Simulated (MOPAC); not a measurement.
# Run report: SiCl2OF, geometry relaxation

The run: geometry relaxation of SiCl2OF, multiplicity 2, SMILES [O][Si](F)(Cl)Cl. Method and program: PM6, ROHF (MOPAC 23.2.5).

The geometry comes from this level: PBE0-D4/def2-TZVP.

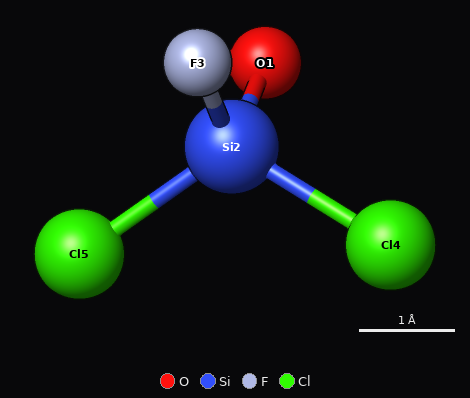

**Figure 1.** The structure as given in the input (ball-and-stick view, seen at a tilt; atoms are numbered from 1 in the order of the input).

### Key numbers

- outcome: converged
- total energy: −49.519337 hartree
- dispersion energy: 0.000000 hartree
- heat of formation: −169.30 kcal/mol
- basis functions: 35
- largest force: 0.002 eV/Å
- dipole moment: 2.99 D
- hardware: 1 thread of Intel Xeon (Granite Rapids), 64 GiB of memory available, shared host
- peak memory: 0.11 GiB

### Remarks

MOPAC's energies along a path are heats of formation.

### Input file (run.mop)
```
pm6 cycles=200 doublet gnorm=0.1 rhf open(1,1) disp aux(precision=6) t=10m threads=1
Cl2FOSi

O      1.205200 +1    -1.120900 +1     0.351000 +1
Si     0.002000 +1    -0.037300 +1     0.071900 +1
F     -0.944500 +1     0.175500 +1     1.311100 +1
Cl    -1.088600 +1    -0.815800 +1    -1.428500 +1
Cl     0.875700 +1     1.725000 +1    -0.347000 +1
```

Launched with:
```bash
mopac run.mop
```

### Log
```
MOPAC v23.2.5
PM6 CALCULATION RESULTS

 *  PM6        - The PM6 Hamiltonian to be used
 *  DOUBLET    - SPIN STATE DEFINED AS A DOUBLET
 *  RHF        - RESTRICTED HARTREE-FOCK CALCULATION
 *  OPEN(M,N)  - THERE ARE 1 ELECTRONS IN 1 LEVELS
 *  THREADS=1  - MULTI-THREADING NOT USED
 *  CYCLES=    - DO A MAXIMUM OF 200 STEPS
 *  GNORM      - EXIT WHEN GRADIENT NORM DROPS BELOW 0.100
 *  AUX        - OUTPUT AUXILIARY INFORMATION
 *  DISP       - PRINT DISPERSION AND HYDROGEN BOND ENERGIES
pm6 cycles=200 doublet gnorm=0.1 rhf open(1,1) disp aux(precision=6) t=10m threads=1
 Cl2FOSi

   ATOM   CHEMICAL          X               Y               Z
  NUMBER   SYMBOL      (ANGSTROMS)     (ANGSTROMS)     (ANGSTROMS)

     1       O          1.20520000  *  -1.12090000  *   0.35100000  *
     2      Si          0.00200000  *  -0.03730000  *   0.07190000  *
     3       F         -0.94450000  *   0.17550000  *   1.31110000  *
     4      Cl         -1.08860000  *  -0.81580000  *  -1.42850000  *
     5      Cl          0.87570000  *   1.72500000  *  -0.34700000  *

          CARTESIAN COORDINATES

    NO.       ATOM           X           Y           Z

     1         O          1.2052     -1.1209      0.3510
     2        Si          0.0020     -0.0373      0.0719
     3         F         -0.9445      0.1755      1.3111
     4        Cl         -1.0886     -0.8158     -1.4285
     5        Cl          0.8757      1.7250     -0.3470

           Empirical Formula: O Si F Cl2  =     5 atoms

      MOLECULAR POINT GROUP   :   Cs

 DOUBLET STATE CALCULATION

      THERE ARE   15 DOUBLY FILLED LEVELS

      RHF CALCULATION, NO. OF DOUBLY OCCUPIED LEVELS = 15

                       NO. OF SINGLY OCCUPIED LEVELS =    1

          Geometry optimization using EF

          DIAGONAL MATRIX USED AS START HESSIAN
```

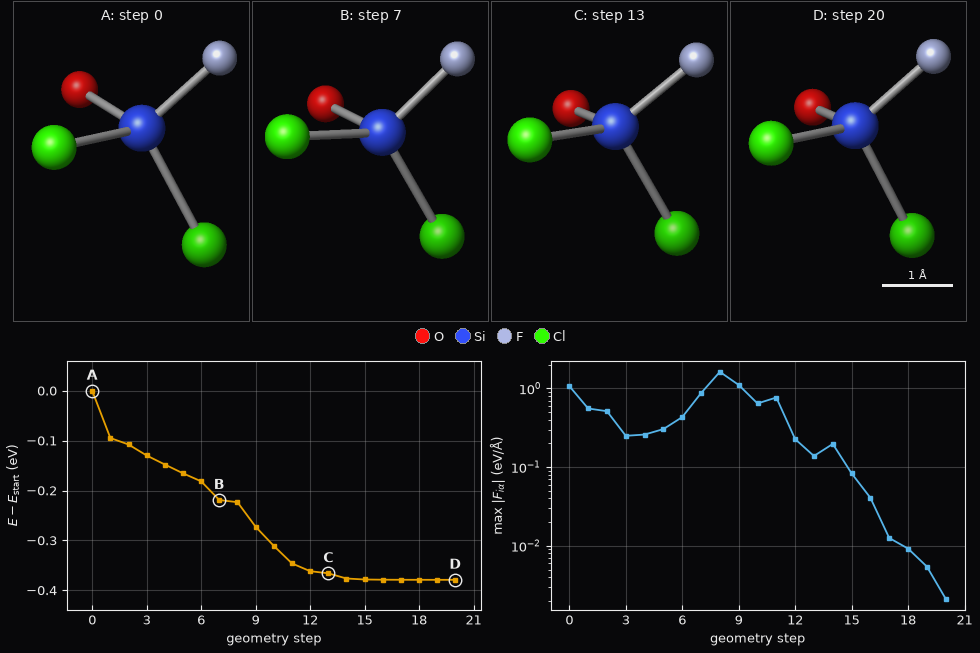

**Figure 2.** Frames of the relaxation (ball-and-stick view, seen at a tilt) above the curves, on which the letters mark them (steps are counted from 0).

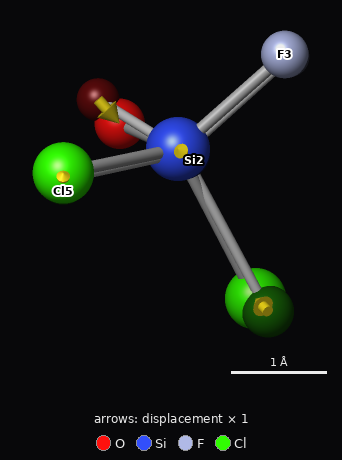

**Figure 3.** Start (faint) and end (solid) with the displacements as yellow arrows, at true length (ball-and-stick view, seen at a tilt). The two geometries are laid on each other by the best rigid fit. Over 20 geometry steps the energy falls by 0.379 eV. Largest force component: 1.1 eV/Å at the start, 0.0021 eV/Å at the end. The largest move after the best rigid fit is that of O1, 0.34 Å. By element the largest moves are O 0.34 Å, Cl 0.28 Å, Si 0.13 Å, F 0.06 Å. Distances before and after: O1–Si2 1.643 → 1.556 Å, Si2–Cl5 2.011 → 1.953 Å, Si2–F3 1.574 → 1.551 Å, Si2–Cl4 2.012 → 2.028 Å. Among the angles that change: O1–Si2–Cl4 105.6° → 81.6°, O1–Si2–Cl5 107.2° → 118.6°, Cl4–Si2–Cl5 114.8° → 121.6°. (Atoms are counted from 1 in the order of the input.)

```
 CYCLE:     1 TIME:   0.031 TIME LEFT: 10.00M  GRAD.:    50.787 HEAT: -160.5631
 CYCLE:     2 TIME:   0.035 TIME LEFT: 10.00M  GRAD.:    24.855 HEAT: -162.7473
 CYCLE:     3 TIME:   0.035 TIME LEFT: 10.00M  GRAD.:    23.735 HEAT: -163.0473
 CYCLE:     4 TIME:   0.016 TIME LEFT: 10.00M  GRAD.:    12.940 HEAT: -163.5556
 CYCLE:     5 TIME:   0.020 TIME LEFT: 10.00M  GRAD.:     9.545 HEAT: -163.9719
 CYCLE:     6 TIME:   0.016 TIME LEFT: 10.00M  GRAD.:    15.509 HEAT: -164.3790
 CYCLE:     7 TIME:   0.016 TIME LEFT: 10.00M  GRAD.:    16.881 HEAT: -164.7498
 CYCLE:     8 TIME:   0.020 TIME LEFT: 10.00M  GRAD.:    27.315 HEAT: -165.6146
 CYCLE:     9 TIME:   0.016 TIME LEFT: 10.00M  GRAD.:    55.007 HEAT: -165.7131
 CYCLE:    10 TIME:   0.016 TIME LEFT: 10.00M  GRAD.:    34.280 HEAT: -166.8494
 CYCLE:    11 TIME:   0.016 TIME LEFT: 10.00M  GRAD.:    22.503 HEAT: -167.7312
 CYCLE:    12 TIME:   0.016 TIME LEFT: 10.00M  GRAD.:    21.564 HEAT: -168.5424
 CYCLE:    13 TIME:   0.016 TIME LEFT: 10.00M  GRAD.:     9.099 HEAT: -168.9022
 CYCLE:    14 TIME:   0.016 TIME LEFT: 10.00M  GRAD.:     6.225 HEAT: -169.0014
 CYCLE:    15 TIME:   0.016 TIME LEFT: 10.00M  GRAD.:     6.228 HEAT: -169.2415
 CYCLE:    16 TIME:   0.016 TIME LEFT:  9.99M  GRAD.:     2.787 HEAT: -169.2871
 CYCLE:    17 TIME:   0.016 TIME LEFT:  9.99M  GRAD.:     1.488 HEAT: -169.2974
 CYCLE:    18 TIME:   0.012 TIME LEFT:  9.99M  GRAD.:     0.615 HEAT: -169.3005
 CYCLE:    19 TIME:   0.016 TIME LEFT:  9.99M  GRAD.:     0.436 HEAT: -169.3017
 CYCLE:    20 TIME:   0.016 TIME LEFT:  9.99M  GRAD.:     0.183 HEAT: -169.3026
 CYCLE:    21 TIME:   0.012 TIME LEFT:  9.99M  GRAD.:     0.086 HEAT: -169.3022

     GRADIENT =  0.08603 IS LESS THAN CUTOFF =  0.10000

 -------------------------------------------------------------------------------
 pm6 cycles=200 doublet gnorm=0.1 rhf open(1,1) disp aux(precision=6) t=10m threads=1
 Cl2FOSi

     GEOMETRY OPTIMISED USING EIGENVECTOR FOLLOWING (EF).
     SCF FIELD WAS ACHIEVED

                              PM6 CALCULATION

          FINAL HEAT OF FORMATION =       -169.30213 KCAL/MOL =    -708.36010 KJ/MOL

          TOTAL ENERGY            =     -31073.85329 KCAL/MOL = ELECTRONIC ENERGY + CORE-CORE REPULSION
          ENERGY OF ATOMS         =      30904.55116 KCAL/MOL
                              SUM =       -169.30213 KCAL/MOL
          DISPERSION ENERGY       =          0.00000 KCAL/MOL
                              SUM =       -169.30213 KCAL/MOL = FINAL HEAT OF FORMATION

          TOTAL ENERGY            =      -1347.48981 EV
          ELECTRONIC ENERGY       =      -3215.01078 EV
          CORE-CORE REPULSION     =       1867.52096 EV
          COSMO AREA              =        119.50 SQUARE ANGSTROMS
          COSMO VOLUME            =        109.07 CUBIC ANGSTROMS

          GRADIENT NORM           =          0.08603          =       0.03847 PER ATOM
          IONIZATION POTENTIAL    =         12.186016 EV          STATE:   1 DOUBLET A
          HOMO (SOMO) LUMO (EV)   =      -11.863 ( -8.298) -0.779
          NO. OF FILLED LEVELS    =         15
          AND NO. OF OPEN LEVELS  =          1
          MOLECULAR WEIGHT        =        133.9893         POINT GROUP:  C1

          MOLECULAR DIMENSIONS (Angstroms)

            Atom       Atom       Distance
           Cl     5   Cl     4     3.47610
            F     3    O     1     2.54039
           Cl     5    O     1     1.75231

          SCF CALCULATIONS        =         24

          WALL-CLOCK TIME         =      0.391 SECONDS
          COMPUTATION TIME        =      0.387 SECONDS

   ATOM   CHEMICAL          X               Y               Z
  NUMBER   SYMBOL      (ANGSTROMS)     (ANGSTROMS)     (ANGSTROMS)

     1       O          0.89320633  *  -1.21176133  *   0.11010855  *
     2      Si          0.02463937  *   0.07889441  *   0.09031199  *
     3       F         -0.90697658  *   0.22005781  *   1.32171875  *
     4      Cl         -0.94669278  *  -0.95378209  *  -1.36006011  *
     5      Cl          0.89576441  *   1.78798391  *  -0.27777537  *

                             CARTESIAN COORDINATES

   1    O        0.893206331    -1.211761330     0.110108550
   2   Si        0.024639367     0.078894406     0.090311986
   3    F       -0.906976581     0.220057812     1.321718750
   4   Cl       -0.946692775    -0.953782093    -1.360060107
   5   Cl        0.895764410     1.787983912    -0.277775369

           Empirical Formula: O Si F Cl2  =     5 atoms

      MOLECULAR POINT GROUP   :   C1

                  EIGENVALUES
 -41.40890 -29.25152 -26.47222 -26.16383 -18.44201 -16.45291 -16.27969 -15.62380
 -14.78209 -13.82767 -13.36618 -13.06260 -12.75091 -12.17842 -11.86250  -8.29823
  -0.77878   0.13164   0.59259   0.71538   1.22713   1.62649   1.98678   3.27236
   4.91324  83.26328  83.33859  83.43447  83.69779  83.73231  86.78256  86.85193
  86.92332  87.15783  87.16118

              NET ATOMIC CHARGES AND DIPOLE CONTRIBUTIONS

  ATOM NO.   TYPE          CHARGE      No. of ELECS.   s-Pop       p-Pop       d-Pop
    1          O          -0.312404        6.3124     1.81060     4.50181
    2         Si           0.444858        3.5551     0.86535     1.16845     1.52134
    3          F          -0.261997        7.2620     1.92650     5.33550
    4         Cl           0.173897        6.8261     1.99173     4.82944     0.00494
    5         Cl          -0.044354        7.0444     1.99057     5.05135     0.00244
 DIPOLE           X         Y         Z       TOTAL
 POINT-CHG.    -1.128     0.532    -2.712     2.985
 HYBRID        -0.492     0.499     0.420     0.817
 SUM           -1.620     1.031    -2.292     2.990

          ATOMIC ORBITAL ELECTRON POPULATIONS

     Atom    s        px        py        pz      x^2-y^2     xz        z^2       yz        xy
    1  O   1.81060   1.41535   1.57882   1.50764
    2 Si   0.86535   0.37481   0.42172   0.37192   0.31788   0.31215   0.25320   0.28873   0.34937
    3  F   1.92650   1.76122   1.86181   1.71247
    4 Cl   1.99173   1.56511   1.66755   1.59678   0.00092   0.00191   0.00074   0.00080   0.00056
    5 Cl   1.99057   1.73739   1.49968   1.81428   0.00067   0.00026   0.00035   0.00039   0.00078

 *                    *
 * JOB ENDED NORMALLY *
 *                    *

 TOTAL JOB TIME:             0.39 SECONDS

 == MOPAC DONE ==
```

### Trajectory as extended XYZ (Å, eV, eV/Å), 21 frames, from step=0 to step=20
```
5
Properties=species:S:1:pos:R:3:forces:R:3 step=0 energy=-6.96267
O     1.2052   -1.1209    0.3510   -0.5986   0.5078  -0.2514
Si    0.0020   -0.0373    0.0719   -0.1309   0.5656  -0.8223
F    -0.9445    0.1755    1.3111    0.3445  -0.1346  -0.3555
Cl   -1.0886   -0.8158   -1.4285    0.6868   0.1339   0.9810
Cl    0.8757    1.7250   -0.3470   -0.3019  -1.0727   0.4482
5
Properties=species:S:1:pos:R:3:forces:R:3 step=1 energy=-7.05739
O     1.1934   -1.1029    0.3413   -0.3270   0.3185  -0.2211
Si   -0.0014   -0.0180    0.0261   -0.2353   0.2287   0.5571
F    -0.9407    0.1729    1.2862    0.3833  -0.1071  -0.3991
Cl   -1.0736   -0.8122   -1.3852    0.0083  -0.3168  -0.0734
Cl    0.8688    1.6940   -0.3248    0.1706  -0.1234   0.1365
5
Properties=species:S:1:pos:R:3:forces:R:3 step=2 energy=-7.07040
O     1.1839   -1.0889    0.3235   -0.3483   0.2320  -0.1625
Si   -0.0066   -0.0054    0.0476    0.1332  -0.2570  -0.4706
F    -0.9315    0.1707    1.2604   -0.2228   0.0140   0.5142
Cl   -1.0716   -0.8196   -1.3796    0.1347  -0.2406   0.0538
Cl    0.8711    1.6824   -0.3187    0.3032   0.2516   0.0651
5
Properties=species:S:1:pos:R:3:forces:R:3 step=3 energy=-7.09244
O     1.1706   -1.0748    0.3111   -0.2227   0.1197  -0.1430
Si   -0.0091   -0.0062    0.0405   -0.0944  -0.0577  -0.1517
F    -0.9324    0.1753    1.2747   -0.0360  -0.0329   0.1708
Cl   -1.0694   -0.8332   -1.3827    0.1027  -0.2174   0.0629
Cl    0.8807    1.6838   -0.3114    0.2504   0.1884   0.0611
5
Properties=species:S:1:pos:R:3:forces:R:3 step=4 energy=-7.11050
O     1.1505   -1.0583    0.2901   -0.0839  -0.0127  -0.1022
Si   -0.0180   -0.0038    0.0335   -0.0832   0.2597   0.0617
F    -0.9319    0.1781    1.2840    0.0424  -0.0483  -0.0167
Cl   -1.0650   -0.8545   -1.3805    0.0070  -0.2251  -0.0173
Cl    0.8974    1.6899   -0.3001    0.1176   0.0265   0.0744
5
Properties=species:S:1:pos:R:3:forces:R:3 step=5 energy=-7.12815
O     1.1140   -1.0328    0.2467   -0.0015  -0.2853  -0.0850
Si   -0.0328    0.0229    0.0245   -0.2662   0.2133   0.2324
F    -0.9296    0.1829    1.3029    0.1428  -0.0473  -0.3048
Cl   -1.0587   -0.9027   -1.3817    0.0926  -0.0821   0.1436
Cl    0.9270    1.6938   -0.2756    0.0324   0.2014   0.0138
5
Properties=species:S:1:pos:R:3:forces:R:3 step=6 energy=-7.14423
O     1.0868   -1.0312    0.2099   -0.0779  -0.3990  -0.0994
Si   -0.0472    0.0427    0.0183    0.1376   0.4327   0.2244
F    -0.9288    0.1847    1.3005    0.0546  -0.0079  -0.2082
Cl   -1.0513   -0.9382   -1.3692    0.0712  -0.0919   0.0731
Cl    0.9502    1.7092   -0.2559   -0.1855   0.0660   0.0101
5
Properties=species:S:1:pos:R:3:forces:R:3 step=7 energy=-7.18173
O     1.0384   -1.0529    0.1419   -0.5241  -0.2315  -0.1873
Si   -0.0641    0.0915    0.0117    0.8730   0.1165   0.1336
F    -0.9305    0.1874    1.2902   -0.0933   0.0961   0.0241
Cl   -1.0358   -1.0003   -1.3431    0.1797   0.0021   0.0656
Cl    0.9836    1.7405   -0.2230   -0.4353   0.0168  -0.0360
5
Properties=species:S:1:pos:R:3:forces:R:3 step=8 energy=-7.18600
O     0.9596   -1.0949    0.0398   -0.8612   0.6093   0.0133
Si   -0.0695    0.1519    0.0157    1.6272  -1.0203  -0.3804
F    -0.9369    0.1950    1.2647   -0.3175   0.2319   0.4879
Cl   -1.0083   -1.0776   -1.3003    0.0727   0.2478  -0.0646
Cl    1.0184    1.7867   -0.1821   -0.5212  -0.0687  -0.0562
5
Properties=species:S:1:pos:R:3:forces:R:3 step=9 energy=-7.23527
O     0.9957   -1.0916    0.0935   -0.5986  -0.0111  -0.1138
Si   -0.0445    0.1095    0.0259    1.1093  -0.1690  -0.2072
F    -0.9367    0.1931    1.2601   -0.2855   0.1596   0.4917
Cl   -1.0206   -1.0209   -1.3147    0.1573  -0.0082  -0.1096
Cl    0.9840    1.7668   -0.2096   -0.3825   0.0287  -0.0611
5
Properties=species:S:1:pos:R:3:forces:R:3 step=10 energy=-7.27351
O     0.9788   -1.1053    0.0874   -0.3652  -0.2280  -0.0829
Si   -0.0197    0.1010    0.0374    0.6454   0.0924  -0.1318
F    -0.9413    0.2003    1.2603   -0.1681   0.1098   0.3723
Cl   -1.0154   -1.0156   -1.3157    0.1872  -0.0091  -0.0907
Cl    0.9717    1.7731   -0.2149   -0.2993   0.0350  -0.0670
5
Properties=species:S:1:pos:R:3:forces:R:3 step=11 energy=-7.30869
O     0.9123   -1.2069    0.0642    0.1581  -0.1701   0.1165
Si    0.0741    0.0835    0.0852   -0.7679   0.0712   0.0674
F    -0.9593    0.2246    1.2617    0.3847  -0.0341  -0.0997
Cl   -0.9847   -0.9870   -1.3149    0.1644   0.1187  -0.0366
Cl    0.9153    1.8105   -0.2435    0.0606   0.0142  -0.0476
5
Properties=species:S:1:pos:R:3:forces:R:3 step=12 energy=-7.32429
O     0.9371   -1.1845    0.0829   -0.1250  -0.0515   0.0045
Si    0.0432    0.0857    0.0725   -0.2274  -0.0324   0.0156
F    -0.9497    0.2161    1.2678    0.1830   0.0162   0.0411
Cl   -0.9914   -0.9843   -1.3216    0.2061   0.0515  -0.0170
Cl    0.9258    1.7970   -0.2426   -0.0367   0.0163  -0.0442
5
Properties=species:S:1:pos:R:3:forces:R:3 step=13 energy=-7.32859
O     0.9295   -1.1806    0.0795   -0.0917  -0.0665   0.0273
Si    0.0328    0.0886    0.0718   -0.0977   0.0037  -0.0059
F    -0.9436    0.2166    1.2761    0.1236   0.0208   0.0584
Cl   -0.9848   -0.9887   -1.3247    0.1388   0.0520  -0.0425
Cl    0.9291    1.7958   -0.2427   -0.0729  -0.0099  -0.0373
5
Properties=species:S:1:pos:R:3:forces:R:3 step=14 energy=-7.33901
O     0.9062   -1.1985    0.0965   -0.1071   0.0702   0.0234
Si    0.0123    0.0843    0.0836    0.1974  -0.0144   0.0143
F    -0.9165    0.2200    1.3186    0.0212   0.0078  -0.0134
Cl   -0.9530   -0.9673   -1.3522   -0.0138   0.0052  -0.0365
Cl    0.9113    1.7879   -0.2683   -0.0976  -0.0687   0.0121
5
Properties=species:S:1:pos:R:3:forces:R:3 step=15 energy=-7.34098
O     0.8993   -1.2068    0.1008   -0.0436   0.0310   0.0287
Si    0.0196    0.0805    0.0901    0.0835   0.0000  -0.0130
F    -0.9133    0.2217    1.3213    0.0180  -0.0042  -0.0052
Cl   -0.9478   -0.9586   -1.3563   -0.0161   0.0018  -0.0213
Cl    0.9018    1.7869   -0.2749   -0.0418  -0.0286   0.0108
5
Properties=species:S:1:pos:R:3:forces:R:3 step=16 energy=-7.34143
O     0.8948   -1.2134    0.1099    0.0002  -0.0095   0.0073
Si    0.0263    0.0766    0.0943   -0.0408   0.0011   0.0022
F    -0.9088    0.2220    1.3244    0.0219  -0.0127  -0.0195
Cl   -0.9444   -0.9489   -1.3617   -0.0004  -0.0080   0.0072
Cl    0.8923    1.7848   -0.2815    0.0191   0.0291   0.0028
5
Properties=species:S:1:pos:R:3:forces:R:3 step=17 energy=-7.34156
O     0.8952   -1.2116    0.1078   -0.0060  -0.0018   0.0119
Si    0.0245    0.0780    0.0926   -0.0031   0.0015  -0.0052
F    -0.9093    0.2215    1.3229    0.0126  -0.0068  -0.0062
Cl   -0.9455   -0.9520   -1.3599   -0.0061  -0.0050  -0.0042
Cl    0.8951    1.7859   -0.2792    0.0026   0.0121   0.0037
5
Properties=species:S:1:pos:R:3:forces:R:3 step=18 energy=-7.34162
O     0.8947   -1.2113    0.1082   -0.0057   0.0000   0.0092
Si    0.0243    0.0784    0.0917    0.0045   0.0019  -0.0057
F    -0.9088    0.2209    1.3223    0.0080  -0.0035  -0.0024
Cl   -0.9460   -0.9530   -1.3597   -0.0052  -0.0034  -0.0047
Cl    0.8957    1.7867   -0.2785   -0.0017   0.0051   0.0035
5
Properties=species:S:1:pos:R:3:forces:R:3 step=19 energy=-7.34166
O     0.8934   -1.2114    0.1098   -0.0011   0.0002   0.0009
Si    0.0243    0.0790    0.0903    0.0055  -0.0006  -0.0011
F    -0.9072    0.2200    1.3217    0.0004   0.0024   0.0006
Cl   -0.9467   -0.9540   -1.3599   -0.0014  -0.0005  -0.0021
Cl    0.8961    1.7879   -0.2777   -0.0034  -0.0015   0.0017
5
Properties=species:S:1:pos:R:3:forces:R:3 step=20 energy=-7.34164
O     0.8932   -1.2118    0.1101    0.0002  -0.0005  -0.0001
Si    0.0246    0.0789    0.0903    0.0016  -0.0005  -0.0008
F    -0.9070    0.2201    1.3217    0.0001   0.0021   0.0004
Cl   -0.9467   -0.9538   -1.3601   -0.0004  -0.0003  -0.0008
Cl    0.8958    1.7880   -0.2778   -0.0015  -0.0008   0.0013
```
